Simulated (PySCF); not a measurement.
## Run report: C4H12GeS, NMR shielding calculation

- system: C4H12GeS
- method: GIAO KT3/pcSseg-1 NMR shielding, non-relativistic, IEF-PCM water (PySCF 2.14.0)

The geometry comes from this level: GFN2-xTB. Figures and captions count atoms from 1; the log counts them from 0 in places.

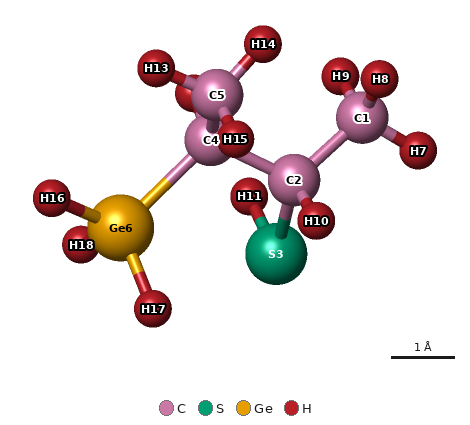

*The structure as given in the input (ball-and-stick view, seen at a tilt; atoms are numbered from 1 in the order of the input). Sticks mark near contacts.*

## Key numbers

```json
{"quantity": "outcome", "value": "converged"}
{"quantity": "total energy", "value": "−2648.003730 hartree"}
{"quantity": "HOMO", "value": "−5.70 eV"}
{"quantity": "LUMO", "value": "−0.28 eV"}
{"quantity": "dipole moment", "value": "2.79 D"}
{"quantity": "isotropic shielding, C", "value": "133.5 to 163.6 ppm"}
{"quantity": "isotropic shielding, S", "value": "493.6 ppm"}
{"quantity": "isotropic shielding, Ge", "value": "1543.2 ppm"}
{"quantity": "isotropic shielding, H", "value": "27.9 to 30.8 ppm"}
{"quantity": "hardware", "value": "1 CPU thread, shared host"}
{"quantity": "wall time", "value": "36 s"}
{"quantity": "peak memory", "value": "1.1 GiB"}
```

## Remarks

Spin–orbit coupling is left out, which matters for the heavy atoms.

## Input file
```
{"job": {"xc": "KT3", "basis": "pcSseg-1", "solvent": "water", "kind": "nmr", "pop": true}, "charge": 0, "multiplicity": 1}
C      1.911722     0.556904     1.012609
C      0.787801    -0.387137     0.620438
S      1.445374    -1.734147    -0.434791
C     -0.380010     0.286699    -0.088333
C     -1.182271     1.169952     0.861495
Ge    -1.551425    -1.105905    -0.919671
H      2.740004    -0.001186     1.443841
H      1.564180     1.277805     1.749394
H      2.275822     1.098325     0.140140
H      0.422448    -0.920798     1.502862
H      1.821489    -0.946100    -1.440182
H      0.025586     0.917274    -0.889106
H     -2.020327     1.617171     0.329242
H     -0.574814     1.974160     1.273187
H     -1.578864     0.579754     1.686602
H     -2.927359    -0.527133    -1.089067
H     -1.687525    -2.301811    -0.038074
H     -1.100589    -1.547511    -2.273184
```

The first line tells a small driver script what to run in PySCF; the rest is the geometry in Å.

Launched with:
```bash
OMP_NUM_THREADS=1 python <driver script> task.json out
```

## Output
```
coarse grid: 64120 points
cycle   1  E = -2647.9155524071  dE = -3.777e-01  |g| = 7.135e-01  |ddm| = 3.805e+00
cycle   2  E = -2647.8081158287  dE =  1.074e-01  |g| = 9.289e-01  |ddm| = 1.532e+00
cycle   3  E = -2647.9958588411  dE = -1.877e-01  |g| = 1.705e-01  |ddm| = 1.078e+00
cycle   4  E = -2648.0026847158  dE = -6.826e-03  |g| = 7.000e-02  |ddm| = 2.563e-01
cycle   5  E = -2648.0038459925  dE = -1.161e-03  |g| = 1.133e-02  |ddm| = 7.451e-02
cycle   6  E = -2648.0038776777  dE = -3.169e-05  |g| = 3.415e-03  |ddm| = 1.679e-02
cycle   7  E = -2648.0038807281  dE = -3.050e-06  |g| = 6.314e-04  |ddm| = 4.583e-03
final grid: 134080 points
cycle   8  E = -2648.0037299122  dE = -1.354e-07  |g| = 9.146e-04  |ddm| = 4.357e-03
cycle   9  E = -2648.0037295533  dE =  3.589e-07  |g| = 1.495e-03  |ddm| = 2.470e-03
cycle  10  E = -2648.0037301375  dE = -5.842e-07  |g| = 1.080e-04  |ddm| = 1.473e-03
cycle  11  E = -2648.0037301403  dE = -2.866e-09  |g| = 3.543e-05  |ddm| = 1.573e-04
cycle  12  E = -2648.0037301406  dE = -2.756e-10  |g| = 6.600e-06  |ddm| = 4.247e-05
```

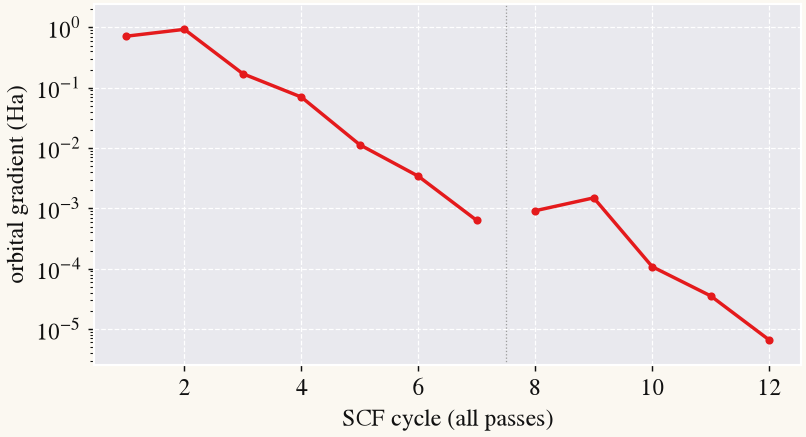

*Convergence of the self-consistent field: orbital gradient against the SCF cycle. The dotted line marks the change from a coarse to the final integration grid.*

The first 7 cycles use a coarse grid, the final grid takes over at cycle 8, and the field converges after 12 cycles in all.

```
converged SCF energy = -2648.0037301406

GIAO shielding tensors (ppm)
atom      isotropic    diamagn.    paramagn.     s11        s22        s33       span
  0 C      156.811     246.799     -89.988    139.271    147.404    183.758     44.487
  1 C      133.535     250.103    -116.568    113.669    136.936    149.999     36.330
  2 S      493.620    1060.101    -566.481    294.089    462.157    724.615    430.526
  3 C      141.609     249.591    -107.983    116.215    141.710    166.901     50.686
  4 C      163.639     246.801     -83.162    150.769    156.199    183.949     33.180
  5 Ge    1543.160    2759.618   -1216.458   1460.396   1502.556   1666.527    206.130
  6 H       30.020      29.151       0.869     25.608     27.941     36.512     10.904
  7 H       29.579      30.301      -0.722     23.928     28.454     36.354     12.427
  8 H       30.758      30.879      -0.122     27.835     28.806     35.631      7.795
  9 H       29.071      33.097      -4.026     27.026     27.798     32.390      5.364
 10 H       29.560      32.026      -2.466     25.035     27.554     36.091     11.056
 11 H       29.774      33.885      -4.111     28.448     28.997     31.877      3.429
 12 H       30.269      30.181       0.089     24.955     28.637     37.216     12.260
 13 H       30.183      30.824      -0.641     25.026     28.940     36.583     11.557
 14 H       30.655      30.979      -0.324     26.962     28.851     36.153      9.191
 15 H       28.605      30.412      -1.807     21.771     23.582     40.462     18.691
 16 H       28.456      30.552      -2.096     22.013     24.832     38.522     16.509
 17 H       27.870      30.308      -2.438     20.565     24.530     38.514     17.949
```

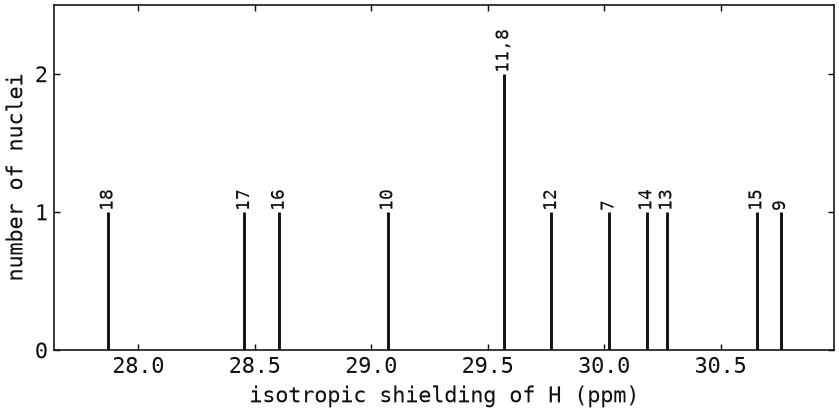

*Isotropic shieldings of the hydrogen nuclei in this fixed geometry, labelled by atom number; shielding grows to the right, so chemical shift grows to the left.*

The least shielded is H18 (27.9 ppm), the most shielded H9 (30.8 ppm).

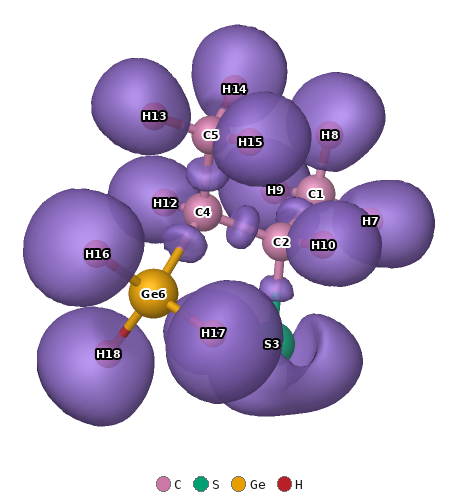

*Isosurface of the ELF at 0.85 (purple), seen at an oblique angle. Core shells and regions of very low density are left out.*

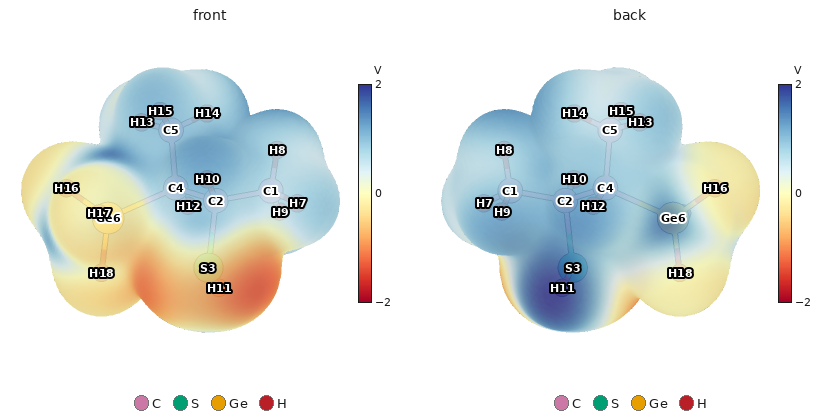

*The electrostatic potential painted on the density surface at 0.004 e/bohr³, seen at a tilt and from behind; the colour scale runs from red (negative) to blue (positive).*

Its dipole moment is 2.79 D.

Hardware used: one thread of Intel Xeon Platinum 8581C. The machine was shared with other jobs.
